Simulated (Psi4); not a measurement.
## Frequency calculation of BNH$_{6}$ (part 4 of 4)

The same run, continued: BNH$_{6}$; HF/6-311G*, UHF (Psi4 1.11). The geometry comes from this level: PBE0-D4/def2-TZVP.

Geometry of the input (Å):
```
B  -0.1913  0.2508  -0.7754
N  0.2065  -0.2551  0.7317
H  -0.0782  -0.7284  -1.4810
H  -1.3326  0.6497  -0.6872
H  0.6044  1.1266  -1.0384
H  0.1408  0.5070  1.3987
H  1.1566  -0.6113  0.7553
H  -0.4140  -0.9965  1.0405
```

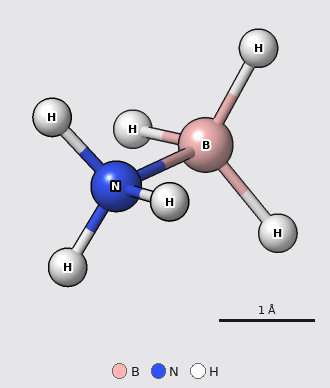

Fig. 1: The structure as given in the input (ball-and-stick view, seen at a tilt).

**Log, continued**
```
  Gibbs free energy, G = H - T * S
    Electronic contrib to G beyond E_e       0.000 [kcal/mol]        0.000 [kJ/mol]       0.00000000 [Eh]
    Translational contrib to G              -9.322 [kcal/mol]      -39.001 [kJ/mol]      -0.01485483 [Eh]
    Rotational contrib to G                 -4.466 [kcal/mol]      -18.684 [kJ/mol]      -0.00711624 [Eh]
    Vibrational contrib to G                46.488 [kcal/mol]      194.507 [kJ/mol]       0.07408393 [Eh]
  Correction G                              32.701 [kcal/mol]      136.822 [kJ/mol]       0.05211286 [Eh]
  Total G, Gibbs energy at  298.15 [K]                                                  -82.57935660 [Eh]
  *** Absolute Gibbs energy, not a free energy of formation ***

  Variable Map:
  ----------------------------------------------------------------------------
  "CURRENT ENERGY"               =>     -82.631469454949
  "CURRENT REFERENCE ENERGY"     =>     -82.631469454949
  "DD SOLVATION ENERGY"          =>       0.000000000000
  "ENTHALPY"                     =>     -82.552774776257
  "ENTHALPY CORRECTION"          =>       0.078694678692
  "GIBBS FREE ENERGY"            =>     -82.579356595742
  "GIBBS FREE ENERGY CORRECTION" =>       0.052112859207
  "HF KINETIC ENERGY"            =>      82.618554950669
  "HF POTENTIAL ENERGY"          =>    -165.250024405618
  "HF TOTAL ENERGY"              =>     -82.631469454949
  "HF VIRIAL RATIO"              =>       2.000156314817
  "NUCLEAR REPULSION ENERGY"     =>      40.754556459561
  "ONE-ELECTRON ENERGY"          =>    -190.905345030155
  "PCM POLARIZATION ENERGY"      =>       0.000000000000
  "PE ENERGY"                    =>       0.000000000000
  "SCF ITERATION ENERGY"         =>     -82.631469454949
  "SCF ITERATIONS"               =>      26.000000000000
  "SCF TOTAL ENERGY"             =>     -82.631469454949
  "THERMAL ENERGY"               =>     -82.553718960805
  "THERMAL ENERGY CORRECTION"    =>       0.077750494144
  "TWO-ELECTRON ENERGY"          =>      67.519319115645
  "ZERO K ENTHALPY"              =>     -82.557178837575
  "ZPVE"                         =>       0.074290617373

  Array Variable Map:
  ----------------------------------------------------------------------------
  "CURRENT DIPOLE"               =>      -0.000101656307 ... 2.246494615725 1 by 3
  "CURRENT GRADIENT"             =>      -0.000021228954 ... 0.004165564850 8 by 3
  "CURRENT HESSIAN"              =>       0.407117634733 ... 0.105443801681 24 by 24
  "HF TOTAL GRADIENT"            =>      -0.000021228954 ... 0.004165564850 8 by 3
  "HF TOTAL HESSIAN"             =>       0.407117634733 ... 0.105443801681 24 by 24
  "SCF DIPOLE"                   =>      -0.000101656307 ... 2.246494615725 1 by 3
  "SCF TOTAL ENERGIES"           =>     -81.880819007309 ... -82.631469454949 1 by 26
  "SCF TOTAL GRADIENT"           =>      -0.000021228954 ... 0.004165564850 8 by 3
  "SCF TOTAL HESSIAN"            =>       0.407117634733 ... 0.105443801681 24 by 24

    Psi4 run time: 0:00:12.22
```

**Standard output**
```
Warning: used thermodynamics relations inappropriate for low-frequency modes: ['446.1379']
```

**Results in brief**

```tsv
quantity	value
outcome	converged
total energy	−82.631469 hartree
basis functions	54
HOMO	−11.21 eV
LUMO	3.01 eV
zero-point energy	0.074291 hartree
dipole moment	5.71 D
wavenumbers, lowest and highest	446 and 3651 cm⁻¹
hardware	1 thread of Intel Xeon (Granite Rapids), 192 GiB of memory available, shared host
wall time	13 s
peak memory	0.25 GiB
```

Settings noted for this run: diis set to false; s_orthogonalization set to symmetric; guess set to modhuckel. Also noted for this run: frequencies away from a stationary point.
